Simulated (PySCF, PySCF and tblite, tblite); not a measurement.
# C6H11NS: a path driven as rotation about a bond, and NMR exchange

Aim: the barrier and rate of rotation about a bond in C6H11NS (`CN/C(C)=C/C(C)=S`), and what it does to NMR lines.

Programs: PySCF 2.14.0 with density-fitted response routines of our own, and tblite 0.8.0. All values are computed, except where a source is named. Atoms count from 0 throughout.

### 1 The molecule as given

19 atoms, charge 0, multiplicity 1; geometry from: force field or distance geometry start.

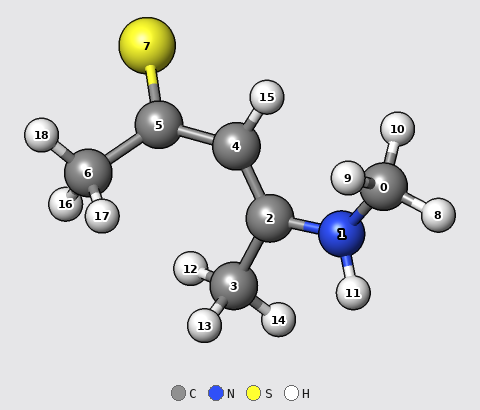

The starting geometry (carbon grey, nitrogen blue, sulfur yellow, hydrogen white), atoms numbered.

### 2 GFN2-xTB relaxation, start minimum

Job settings and geometry (Å):

```
{"job": {"xc": "GFN2-xTB", "basis": "xTB", "kind": "relax"}, "charge": 0, "multiplicity": 1}
C      2.327000     1.487800    -0.687700
N      1.798500     0.146900    -0.577100
C      0.497500    -0.230500    -0.301600
C      0.314000    -1.683300     0.032100
C     -0.553300     0.621900    -0.400300
C     -1.980900     0.303300    -0.103900
C     -2.312900    -0.320100     1.231600
S     -3.222700     0.716600    -1.147800
H      3.395300     1.453100    -0.903200
H      2.172600     2.042800     0.251100
H      1.826800     2.027000    -1.506500
H      2.492100    -0.545000    -0.265600
H     -0.705500    -2.053200    -0.128800
H      0.577700    -1.864900     1.087400
H      0.970200    -2.301000    -0.577800
H     -0.398200     1.641500    -0.743000
H     -2.693900    -1.335000     1.090300
H     -1.437400    -0.372400     1.886600
H     -3.076600     0.273700     1.756600
```

Launch:

```
$ OMP_NUM_THREADS=1 python ens_run.py task.json out
```

One launch serves the whole session.

Standard output:

```text
step      E/eV     max force
  0    -668.86571    1.407
  1    -668.93581    0.720
  2    -668.96517    0.487
  3    -668.98991    0.379
  4    -669.00358    0.300
  5    -669.01671    0.216
  6    -669.02710    0.248
  7    -669.03481    0.243
  8    -669.04034    0.188
  9    -669.04563    0.197
 10    -669.05152    0.186
 11    -669.05752    0.201
 12    -669.06267    0.161
 13    -669.06697    0.172
 14    -669.07129    0.170
 15    -669.07646    0.149
 16    -669.08266    0.177
 17    -669.08907    0.178
 18    -669.09482    0.194
 19    -669.09994    0.186
 20    -669.10488    0.165
 21    -669.11022    0.179
 22    -669.11566    0.197
 23    -669.12026    0.144
 24    -669.12393    0.132
 25    -669.12712    0.132
 26    -669.12981    0.124
 27    -669.13214    0.135
 28    -669.13462    0.150
 29    -669.13769    0.133
 30    -669.14096    0.175
 31    -669.14411    0.153
 32    -669.14665    0.110
 33    -669.14968    0.151
 34    -669.15317    0.215
 35    -669.15875    0.246
 36    -669.16323    0.187
 37    -669.16659    0.132
 38    -669.16890    0.197
 39    -669.17167    0.180
 40    -669.17504    0.139
 41    -669.17902    0.151
 42    -669.18054    0.141
 43    -669.18263    0.085
 44    -669.18363    0.093
 45    -669.18477    0.096
 46    -669.18606    0.096
 47    -669.18776    0.094
 48    -669.18937    0.089
 49    -669.19074    0.077
 50    -669.19197    0.092
 51    -669.19341    0.090
 52    -669.19534    0.136
 53    -669.19770    0.165
 54    -669.20015    0.190
 55    -669.20345    0.183
 56    -669.20820    0.126
 57    -669.21119    0.133
 58    -669.21448    0.120
 59    -669.21624    0.114
 60    -669.21742    0.099
 61    -669.21877    0.096
 62    -669.21996    0.072
 63    -669.22103    0.089
 64    -669.22189    0.099
 65    -669.22357    0.099
 66    -669.22500    0.108
 67    -669.22614    0.084
 68    -669.22688    0.074
 69    -669.22782    0.082
 70    -669.22857    0.064
 71    -669.22916    0.043
 72    -669.22946    0.051
 73    -669.22971    0.052
 74    -669.22997    0.042
 75    -669.23023    0.035
 76    -669.23043    0.035
 77    -669.23060    0.039
 78    -669.23077    0.031
 79    -669.23099    0.032
 80    -669.23123    0.033
 81    -669.23149    0.037
 82    -669.23178    0.037
 83    -669.23212    0.044
 84    -669.23248    0.047
 85    -669.23285    0.055
 86    -669.23326    0.056
 87    -669.23379    0.068
 88    -669.23446    0.059
 89    -669.23518    0.053
 90    -669.23581    0.051
 91    -669.23628    0.056
 92    -669.23663    0.055
 93    -669.23684    0.048
 94    -669.23714    0.033
 95    -669.23733    0.025
 96    -669.23748    0.026
 97    -669.23767    0.028
 98    -669.23788    0.030
 99    -669.23811    0.033
100    -669.23836    0.037
101    -669.23863    0.040
102    -669.23896    0.043
103    -669.23930    0.039
104    -669.23965    0.050
105    -669.23997    0.049
106    -669.24027    0.046
107    -669.24055    0.040
108    -669.24074    0.029
109    -669.24083    0.024
110    -669.24093    0.022
111    -669.24107    0.027
112    -669.24120    0.026
113    -669.24132    0.023
114    -669.24144    0.023
115    -669.24160    0.027
116    -669.24179    0.033
117    -669.24198    0.028
118    -669.24212    0.027
119    -669.24221    0.039
120    -669.24232    0.022
121    -669.24242    0.016
122    -669.24250    0.017
123    -669.24258    0.015
124    -669.24264    0.016
125    -669.24271    0.017
126    -669.24277    0.019
127    -669.24283    0.020
128    -669.24289    0.017
129    -669.24293    0.014
130    -669.24298    0.015
131    -669.24302    0.017
132    -669.24307    0.016
133    -669.24312    0.014
134    -669.24316    0.011
135    -669.24320    0.012
136    -669.24323    0.012
137    -669.24325    0.011
138    -669.24327    0.010
139    -669.24329    0.010
140    -669.24330    0.009
141    -669.24332    0.008
142    -669.24333    0.007
143    -669.24334    0.007
144    -669.24336    0.009
145    -669.24337    0.010
146    -669.24339    0.009
147    -669.24340    0.010
148    -669.24342    0.009
149    -669.24343    0.008
150    -669.24345    0.010
151    -669.24346    0.010
152    -669.24347    0.008
153    -669.24348    0.007
154    -669.24349    0.007
155    -669.24350    0.008
156    -669.24350    0.007
157    -669.24351    0.005
158    -669.24352    0.004
159    -669.24352    0.003
160    -669.24352    0.003
161    -669.24353    0.004
162    -669.24353    0.005
163    -669.24354    0.006
164    -669.24354    0.007
165    -669.24355    0.007
166    -669.24356    0.009
167    -669.24358    0.010
168    -669.24360    0.009
169    -669.24361    0.008
170    -669.24362    0.009
171    -669.24364    0.008
172    -669.24365    0.005
173    -669.24365    0.006
174    -669.24366    0.005
175    -669.24366    0.005
176    -669.24366    0.005
177    -669.24367    0.004
178    -669.24367    0.004
179    -669.24368    0.005
180    -669.24368    0.006
181    -669.24369    0.006
182    -669.24370    0.005
183    -669.24370    0.006
184    -669.24371    0.006
185    -669.24372    0.006
186    -669.24373    0.008
187    -669.24374    0.008
188    -669.24375    0.006
189    -669.24375    0.005
190    -669.24376    0.004
191    -669.24376    0.004
192    -669.24376    0.005
193    -669.24377    0.004
194    -669.24377    0.004
195    -669.24377    0.004
196    -669.24378    0.005
197    -669.24378    0.004
198    -669.24378    0.002
```

Relaxing gained 0.378 eV and moved the atoms by 0.71 Å on average (rms).

### 3 Relaxed scan, rotation

Job settings and geometry (Å):

```
{"job": {"xc": "GFN2-xTB", "basis": "xTB", "coordinate": [["t", [3, 2, 1, 0], 0.25], ["t", [3, 2, 1, 11], 0.25], ["t", [4, 2, 1, 0], 0.25], ["t", [4, 2, 1, 11], 0.25]], "kind": "drive"}, "charge": 0, "multiplicity": 1}
C      2.179113     1.396706    -1.060877
N      1.788953     0.114993    -0.533195
C      0.550268    -0.208183    -0.085586
C      0.425373    -1.616986     0.408078
C     -0.459271     0.714833    -0.107295
C     -1.810252     0.625245     0.297542
C     -2.437185    -0.603556     0.875607
S     -2.763235     1.970296     0.121570
H      3.229107     1.357710    -1.339390
H      2.043262     2.185000    -0.315905
H      1.590915     1.652068    -1.946211
H      2.496849    -0.599022    -0.500667
H     -0.323627    -2.159945    -0.163444
H      0.128657    -1.633517     1.454115
H      1.373131    -2.144743     0.315010
H     -0.211758     1.692231    -0.495788
H     -2.390040    -1.434454     0.173002
H     -1.938292    -0.900423     1.797198
H     -3.481770    -0.399004     1.098775
```

Standard output:

```text
point  coordinate     E/eV
  0     14.600     -669.21783
  1     29.100     -669.14275
  2     43.700     -669.01093
  3     58.700     -668.86186
  4     74.100     -668.72313
  5     90.200     -668.67555
  6    106.000     -668.74583
  7    121.400     -668.87909
  8    136.200     -669.01845
  9    150.700     -669.11976
 10    165.300     -669.16702
 11    179.900     -669.16519
```

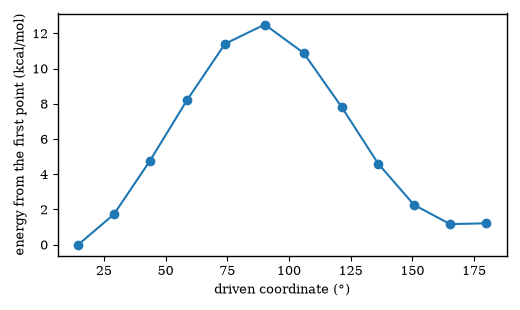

Energy along the scan.

### 4 Nudged elastic band, leg 1

Changed since step 3:

```diff
@@ -1,2 +1,2 @@
-{"job": {"xc": "GFN2-xTB", "basis": "xTB", "coordinate": [["t", [3, 2, 1, 0], 0.25], ["t", [3, 2, 1, 11], 0.25], ["t", [4, 2, 1, 0], 0.25], ["t", [4, 2, 1, 11], 0.25]], "kind": "drive"}, "charge": 0, "multiplicity": 1}
+{"job": {"xc": "GFN2-xTB", "basis": "xTB", "kind": "neb"}, "charge": 0, "multiplicity": 1}
 C      2.179113     1.396706    -1.060877
```

Standard output:

```text
image   E - E0 / eV
  0       0.0000
  1       0.1969
  2       0.5756
  3       0.3503
  4       0.1106
  5       0.0567
  6       0.0339
```

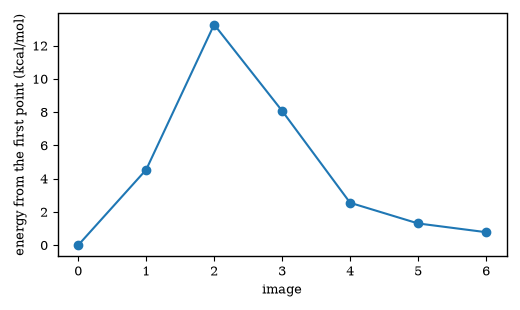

Energy along the band.

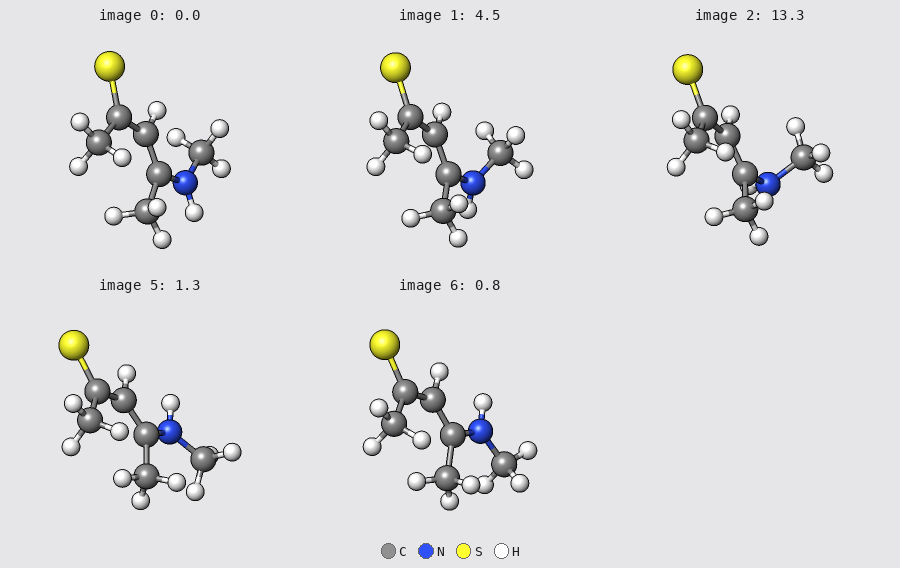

Images along the band, with energies in kcal/mol.

### 5 Saddle search, leg 1

Job settings and geometry (Å):

```
{"job": {"xc": "GFN2-xTB", "basis": "xTB", "kind": "saddle"}, "charge": 0, "multiplicity": 1}
C      2.311817     1.266205    -0.611943
N      1.716844    -0.015605    -0.956612
C      0.458686    -0.282733    -0.335007
C      0.518420    -1.504065     0.524700
C     -0.591418     0.545023    -0.517297
C     -1.910715     0.526837     0.037673
C     -2.374316    -0.515633     0.997266
S     -2.954613     1.719103    -0.411869
H      3.367460     1.228924    -0.880555
H      2.233227     1.399940     0.465871
H      1.854328     2.133351    -1.103275
H      1.651423    -0.109965    -1.965827
H     -0.289439    -2.197885     0.309532
H      0.460712    -1.230218     1.577712
H      1.471885    -1.996338     0.352937
H     -0.437622     1.379378    -1.193591
H     -2.396959    -1.492024     0.513387
H     -1.711074    -0.578493     1.858028
H     -3.378646    -0.275800     1.338869
```

Standard output:

```text
step      E/eV     max force
  0    -668.66820   0.0383
  1    -668.67287   0.1175
  2    -668.66930   0.0461
  3    -668.67145   0.0307
  4    -668.67449   0.0709
  5    -668.67250   0.0261
  6    -668.67438   0.0222
  7    -668.67650   0.0536
  8    -668.67539   0.0190
  9    -668.67660   0.0229
 10    -668.67750   0.0229
 11    -668.67839   0.0204
 12    -668.67876   0.0416
 13    -668.67883   0.0017
lowest wavenumbers (cm-1): -205.1 37.3 95.8 118.8 162.0 208.1
```

Point group C1; 1 imaginary mode, 205i cm⁻¹, carried by C0, N1, H11, C3. Steps downhill from it reached both ends.

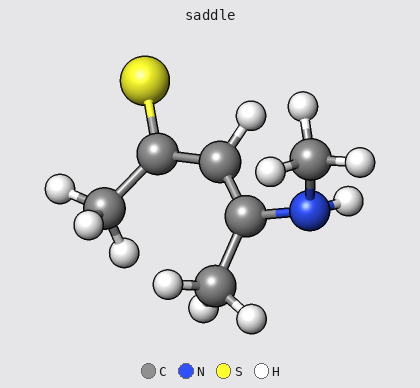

The saddle point.

### 6 Saddle search, other pyramid

Job settings and geometry (Å):

```
{"job": {"xc": "GFN2-xTB", "basis": "xTB", "kind": "saddle"}, "charge": 0, "multiplicity": 1}
C      2.190019    -1.063235    -1.846294
N      1.724202    -0.015057    -0.951103
C      0.467091    -0.282005    -0.322769
C      0.506316    -1.516135     0.518765
C     -0.583902     0.540852    -0.521099
C     -1.915228     0.512211     0.002548
C     -2.367227    -0.483570     1.015373
S     -2.983978     1.639771    -0.544648
H      3.106844    -0.719885    -2.322597
H      1.433924    -1.216643    -2.615581
H      2.386826    -2.026071    -1.357629
H      2.434261     0.171554    -0.248149
H     -0.284649    -2.210674     0.245506
H      0.391345    -1.272082     1.573798
H      1.469378    -1.999339     0.378485
H     -0.425246     1.371464    -1.201093
H     -2.354170    -1.488680     0.594714
H     -1.715995    -0.472825     1.887813
H     -3.383348    -0.251903     1.326110
```

Standard output:

```text
step      E/eV     max force
  0    -668.57147   0.6715
  1    -668.62853   0.3387
  2    -668.65294   0.1260
  3    -668.65010   0.4246
  4    -668.65614   0.0564
  5    -668.65742   0.0815
  6    -668.65873   0.0492
  7    -668.65915   0.0343
  8    -668.65928   0.0305
  9    -668.65906   0.0685
 10    -668.65926   0.0299
 11    -668.65934   0.0037
 12    -668.65934   0.0010
lowest wavenumbers (cm-1): -155.8 37.1 111.5 142.2 167.9 214.3
```

Point group C1; 1 imaginary mode, 156i cm⁻¹, carried by C0, H11, N1, H9. Steps downhill from it reached both ends.

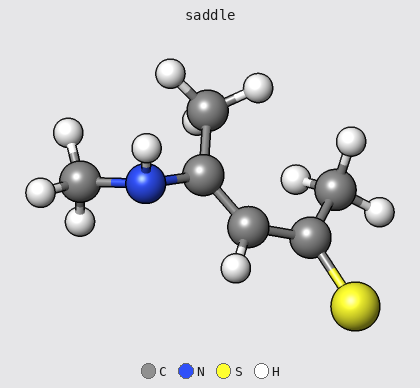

The saddle point.

### 7 Shieldings, start: PBE0/pcSseg-1

Job settings and geometry (Å):

```
{"job": {"kind": "nmr", "xc": "PBE0", "basis": "pcSseg-1", "pop": false}, "charge": 0, "multiplicity": 1}
C      2.179113     1.396706    -1.060877
N      1.788953     0.114993    -0.533195
C      0.550268    -0.208183    -0.085586
C      0.425373    -1.616986     0.408078
C     -0.459271     0.714833    -0.107295
C     -1.810252     0.625245     0.297542
C     -2.437185    -0.603556     0.875607
S     -2.763235     1.970296     0.121570
H      3.229107     1.357710    -1.339390
H      2.043262     2.185000    -0.315905
H      1.590915     1.652068    -1.946211
H      2.496849    -0.599022    -0.500667
H     -0.323627    -2.159945    -0.163444
H      0.128657    -1.633517     1.454115
H      1.373131    -2.144743     0.315010
H     -0.211758     1.692231    -0.495788
H     -2.390040    -1.434454     0.173002
H     -1.938292    -0.900423     1.797198
H     -3.481770    -0.399004     1.098775
```

Standard output:

```text
coarse grid: 16024 points
cycle   1  E = -687.5030418535  dE =  1.056e+00  |g| = 4.881e-01  |ddm| = 4.070e+00
cycle   2  E = -687.3623963177  dE =  1.406e-01  |g| = 8.350e-01  |ddm| = 1.973e+00
cycle   3  E = -687.5772988312  dE = -2.149e-01  |g| = 2.054e-01  |ddm| = 1.411e+00
cycle   4  E = -687.5883256522  dE = -1.103e-02  |g| = 4.765e-02  |ddm| = 2.817e-01
cycle   5  E = -687.5889113398  dE = -5.857e-04  |g| = 2.106e-02  |ddm| = 1.052e-01
cycle   6  E = -687.5890229590  dE = -1.116e-04  |g| = 7.155e-03  |ddm| = 3.376e-02
cycle   7  E = -687.5890351993  dE = -1.224e-05  |g| = 2.366e-03  |ddm| = 8.906e-03
cycle   8  E = -687.5890365318  dE = -1.333e-06  |g| = 4.864e-04  |ddm| = 2.865e-03
final grid: 149080 points
cycle   9  E = -687.6368542307  dE = -4.449e-05  |g| = 1.169e-02  |ddm| = 5.481e-02
cycle  10  E = -687.6367692212  dE =  8.501e-05  |g| = 2.027e-02  |ddm| = 3.775e-02
cycle  11  E = -687.6368886352  dE = -1.194e-04  |g| = 3.057e-03  |ddm| = 3.056e-02
cycle  12  E = -687.6368913586  dE = -2.723e-06  |g| = 2.429e-04  |ddm| = 4.056e-03
cycle  13  E = -687.6368913708  dE = -1.215e-08  |g| = 1.219e-04  |ddm| = 4.712e-04
cycle  14  E = -687.6368913739  dE = -3.098e-09  |g| = 5.173e-05  |ddm| = 1.466e-04
cycle  15  E = -687.6368913745  dE = -6.382e-10  |g| = 1.596e-05  |ddm| = 7.641e-05
converged SCF energy = -687.6368913745

GIAO shielding tensors (ppm)
atom      isotropic    diamagn.    paramagn.     s11        s22        s33       span
  0 C      154.988     244.565     -89.576    131.151    149.933    183.880     52.730
  1 N      161.114     328.434    -167.320    119.701    151.748    211.892     92.191
  2 C       37.062     257.689    -220.627    -40.705     12.846    139.046    179.751
  3 C      161.604     250.693     -89.089    146.768    156.897    181.147     34.378
  4 C       68.372     256.778    -188.406     -6.119     79.402    131.832    137.950
  5 C      -48.662     256.073    -304.735   -200.882    -95.596    150.492    351.374
  6 C      147.895     249.177    -101.282    127.921    139.698    176.066     48.145
  7 S     -317.508    1056.722   -1374.230  -1150.141   -192.939    390.557   1540.697
  8 H       28.949      27.253       1.696     24.401     27.347     35.100     10.700
  9 H       28.719      29.292      -0.574     24.953     26.288     34.914      9.961
 10 H       28.719      29.290      -0.571     24.952     26.292     34.913      9.961
 11 H       28.361      35.967      -7.606     19.734     30.570     34.779     15.044
 12 H       28.912      31.078      -2.167     24.638     28.211     33.886      9.248
 13 H       28.911      31.067      -2.156     24.643     28.200     33.891      9.248
 14 H       30.575      31.360      -0.785     26.120     30.578     35.026      8.906
 15 H       24.888      35.511     -10.623     20.126     22.222     32.315     12.189
 16 H       28.987      30.508      -1.520     24.847     29.966     32.150      7.304
 17 H       28.989      30.505      -1.516     24.856     29.952     32.158      7.302
 18 H       28.380      29.003      -0.622     23.927     29.120     32.094      8.167
```

Wall time 30 s (1 thread of Arm Neoverse V1, shared host); peak memory 0.82 GiB.

This run: HOMO -5.37 eV, LUMO -1.42 eV; dipole 7.43 D.

### 8 Shieldings, saddle of leg 1: PBE0/pcSseg-1

Job settings and geometry (Å):

```
{"job": {"kind": "nmr", "xc": "PBE0", "basis": "pcSseg-1", "pop": false}, "charge": 0, "multiplicity": 1}
C      2.325131     1.259646    -0.589098
N      1.724202    -0.015057    -0.951103
C      0.467091    -0.282005    -0.322769
C      0.506316    -1.516135     0.518765
C     -0.583902     0.540852    -0.521099
C     -1.915228     0.512211     0.002548
C     -2.367227    -0.483570     1.015373
S     -2.983978     1.639771    -0.544648
H      3.304649     1.318986    -1.060633
H      2.456996     1.280498     0.492194
H      1.739267     2.139865    -0.883302
H      1.629367    -0.071024    -1.961562
H     -0.284649    -2.210674     0.245506
H      0.391345    -1.272082     1.573798
H      1.469378    -1.999339     0.378485
H     -0.425246     1.371464    -1.201093
H     -2.354170    -1.488680     0.594714
H     -1.715995    -0.472825     1.887813
H     -3.383348    -0.251903     1.326110
```

Standard output:

```text
coarse grid: 16024 points
cycle   1  E = -687.4922014456  dE =  9.658e-01  |g| = 4.814e-01  |ddm| = 4.040e+00
cycle   2  E = -687.4225886964  dE =  6.961e-02  |g| = 7.058e-01  |ddm| = 1.429e+00
cycle   3  E = -687.5503459732  dE = -1.278e-01  |g| = 1.963e-01  |ddm| = 1.046e+00
cycle   4  E = -687.5608487823  dE = -1.050e-02  |g| = 4.693e-02  |ddm| = 3.011e-01
cycle   5  E = -687.5614803943  dE = -6.316e-04  |g| = 1.201e-02  |ddm| = 8.415e-02
cycle   6  E = -687.5615106648  dE = -3.027e-05  |g| = 4.517e-03  |ddm| = 1.594e-02
cycle   7  E = -687.5615146636  dE = -3.999e-06  |g| = 1.945e-03  |ddm| = 5.376e-03
final grid: 149080 points
cycle   8  E = -687.6105609855  dE = -4.150e-05  |g| = 1.265e-02  |ddm| = 5.190e-02
cycle   9  E = -687.6104559823  dE =  1.050e-04  |g| = 2.244e-02  |ddm| = 4.035e-02
cycle  10  E = -687.6106014623  dE = -1.455e-04  |g| = 3.454e-03  |ddm| = 3.131e-02
cycle  11  E = -687.6106047053  dE = -3.243e-06  |g| = 3.864e-04  |ddm| = 4.134e-03
cycle  12  E = -687.6106047256  dE = -2.025e-08  |g| = 2.546e-04  |ddm| = 6.636e-04
cycle  13  E = -687.6106047409  dE = -1.535e-08  |g| = 6.543e-05  |ddm| = 3.469e-04
cycle  14  E = -687.6106047420  dE = -1.109e-09  |g| = 1.985e-05  |ddm| = 9.807e-05
cycle  15  E = -687.6106047421  dE = -8.708e-11  |g| = 3.523e-06  |ddm| = 2.165e-05
converged SCF energy = -687.6106047421

GIAO shielding tensors (ppm)
atom      isotropic    diamagn.    paramagn.     s11        s22        s33       span
  0 C      147.306     245.342     -98.036    118.741    140.355    182.823     64.082
  1 N      195.945     323.176    -127.231    167.749    174.902    245.184     77.434
  2 C       19.088     258.408    -239.321    -91.233     23.182    125.314    216.547
  3 C      156.932     249.018     -92.086    138.019    151.788    180.989     42.971
  4 C       38.735     255.068    -216.333    -60.112     60.590    115.727    175.840
  5 C      -65.977     258.373    -324.350   -225.039   -122.399    149.509    374.548
  6 C      144.655     248.527    -103.872    127.845    131.958    174.160     46.315
  7 S     -581.418    1056.499   -1637.918  -1874.922   -314.005    444.673   2319.596
  8 H       28.815      27.787       1.028     24.328     26.755     35.362     11.034
  9 H       29.215      30.062      -0.847     25.217     27.927     34.502      9.285
 10 H       28.920      30.233      -1.312     24.144     27.908     34.709     10.565
 11 H       29.994      34.077      -4.083     22.691     28.537     38.754     16.063
 12 H       29.009      30.896      -1.886     24.756     28.643     33.630      8.874
 13 H       28.842      30.887      -2.044     25.421     27.829     33.278      7.857
 14 H       29.297      30.160      -0.863     25.035     29.752     33.103      8.068
 15 H       24.296      34.556     -10.260     19.761     20.789     32.337     12.575
 16 H       28.693      29.833      -1.140     24.860     29.534     31.685      6.825
 17 H       28.684      30.622      -1.938     24.735     29.882     31.434      6.699
 18 H       28.172      28.727      -0.555     24.054     28.613     31.850      7.795
```

It took 31 s on 1 thread of Arm Neoverse V1, shared host; peak memory 0.83 GiB.

This run: HOMO -6.09 eV, LUMO -2.36 eV; dipole 3.31 D.

[end of part 1 of 2]
